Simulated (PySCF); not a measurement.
## Electronic structure of C2H5FGeO2 (SMILES O=[C](O)[GeH2][CH2]F) in real space

Input file:

```
{"job": {"kind": "uv", "xc": "wB97X-D", "basis": "def2-SVPD", "nstates": 8, "ntriplets": 3}, "charge": 0, "multiplicity": 1}
O      1.708526    -0.835880    -1.328764
C      1.450778    -0.122748    -0.401202
O      2.285783     0.113238     0.605340
Ge    -0.260274     0.849823    -0.107036
C     -1.707497    -0.504816     0.109393
F     -1.411734    -1.269959     1.216857
H      3.120579    -0.380741     0.508105
H     -0.595618     1.709698    -1.293501
H     -0.132244     1.691751     1.127149
H     -2.690889    -0.061404     0.281658
H     -1.761987    -1.186292    -0.743964
```

Run with:

```sh
OMP_NUM_THREADS=1 python probes_run.py task.json out
```

Geometry: GFN2-xTB.

Method: PySCF 2.14.0, wB97X-D/def2-SVPD, SCF density, gas phase.

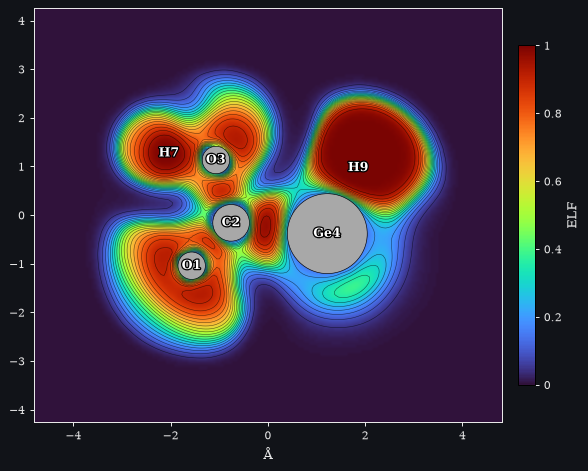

Figure 1. Electron localisation function on the plane of atoms O1, C2 and Ge4. Grey discs cover the atomic cores.

> Describe what can be read from this map.

The plane passes through O, C, Ge and H nuclei. C–O (1.20 Å): the ELF peaks at about 0.85 between the atoms: a short, multiple covalent bond. C–Ge (1.99 Å): the ELF peaks at about 0.95 in the valence shell of C, 0.7 Å from its nucleus, and is about 0.75 at the midpoint. O–H (0.97 Å): the ELF climbs to about 1 towards the hydrogen, as it does in any bond to H: a covalent bond by its length. C–O (1.33 Å): the ELF peaks at about 0.90 between the atoms (a polar covalent bond). Ge–H (1.50 Å): the ELF climbs to about 1 towards the hydrogen. The ELF also peaks beside O1 and O3, away from the bonds: lone-pair regions.

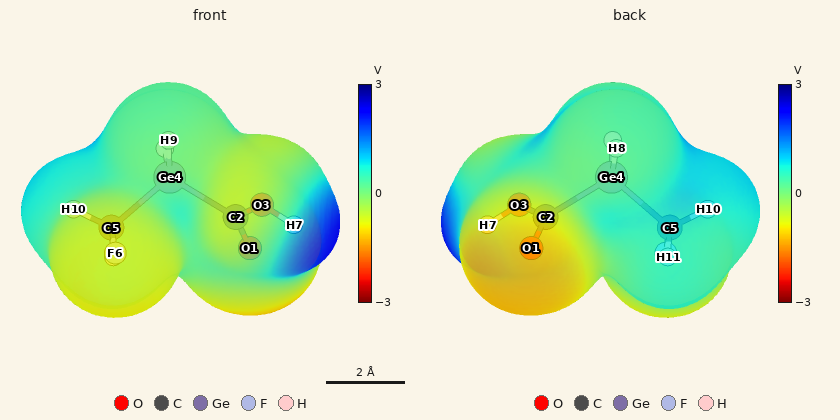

Figure 2. The electrostatic potential painted on the density surface at 0.001 e/bohr³, seen from the front and from behind; red is negative and blue positive.

> Which sites attract a positive test charge, and which a negative one?

A positive charge is drawn to the negative regions and a negative charge to the positive ones. The most negative region (about −1.3 V) lies over O1, the most positive (about +2.3 V) over H7. O1 is a likely acceptor of a hydrogen bond.

Cost: the TDDFT wB97X-D/def2-SVPD run behind this (11 atoms in its input) took 70 s (wall time) on one thread of Arm Neoverse N1, with a peak memory of 0.82 GiB. The host was shared, so the time is rough.
